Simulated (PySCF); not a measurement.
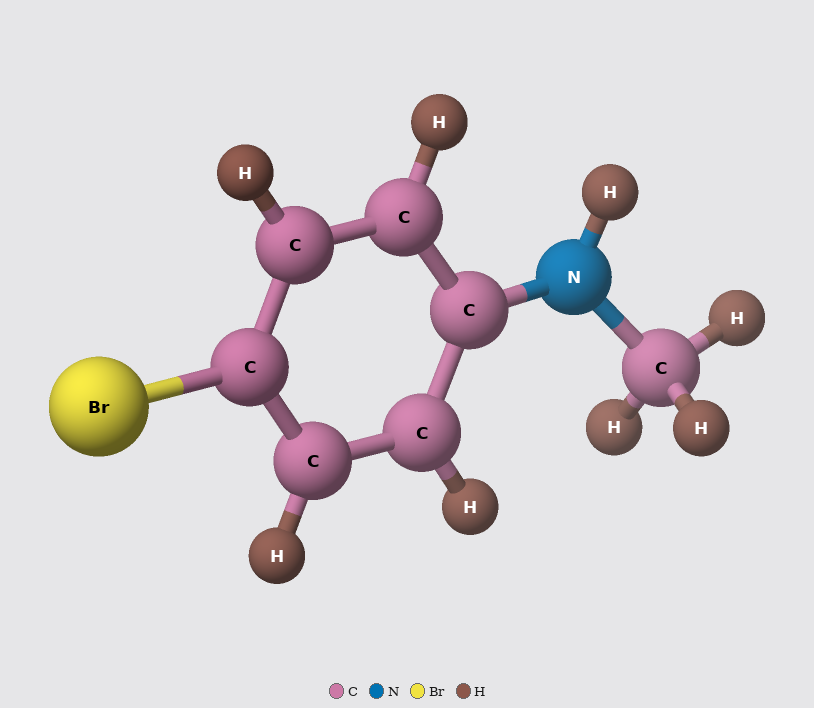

Computed geometry: GFN2-xTB optimisation. No frequency run is at hand to confirm it as a minimum. Properties computed with PBE0/pcSseg-1, gas phase (PySCF 2.14.0).

Computed properties:

The species is C₇H₈BrN (`CNc1ccc(Br)cc1`).
- dipole moment: 4.13 D
- HOMO energy (Kohn–Sham orbital): −5.78 eV
- LUMO energy (Kohn–Sham orbital): −0.33 eV
- HOMO–LUMO gap: 5.45 eV

The geometry is semi-empirical. Around Br such bond lengths and angles can be off by a tenth of an ångström or more and by several degrees, and values that hang on the shape move with them.

The PBE0/pcSseg-1 NMR shielding run behind this (17 atoms in its input) took 46 s (wall time) on one thread of Intel Xeon Platinum 8375C, with a peak memory of 1.1 GiB. The host was shared, so the time is rough.
